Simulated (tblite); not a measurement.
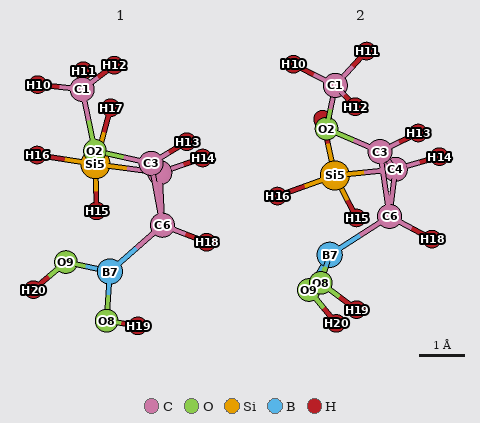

Two geometries of C$_{4}$H$_{11}$BO$_{3}$Si, drawn at one scale. One is the start of a relaxation, the other its converged end. A ball-and-stick model, seen from a free direction.

Method: GFN2-xTB geometry optimisation, gas phase in tblite. 

Which of the two is the end point?

Answer. Structure 1 is the relaxed one. After 153 geometry steps the energy has fallen by 2.483 eV. The largest move after the best rigid fit is that of H20, 1.66 Å. Largest moves by element: H 1.66 Å, O 1.16 Å, C 0.61 Å, B 0.59 Å, Si 0.40 Å. Among the contacts that change: Si5–O9 2.946 → 2.607 Å, B7–O8 1.477 → 1.360 Å, B7–O9 1.457 → 1.347 Å, O8–H19 1.011 → 0.955 Å. Among the angles between lasting bonds that change: B7–O8–H19 104.7° → 116.6°, C6–B7–O8 113.0° → 124.7°, C4–Si5–H17 113.5° → 101.9°. Among other motions, torsion angles change about O2–C3 by about 60°, C4–Si5 by about 25°.

The GFN2-xTB geometry optimisation behind this (20 atoms in its input) took 2.2 s of wall time on one thread of Arm Neoverse N1, with a peak memory of 0.18 GiB. The host was shared with other jobs, which can slow a run.
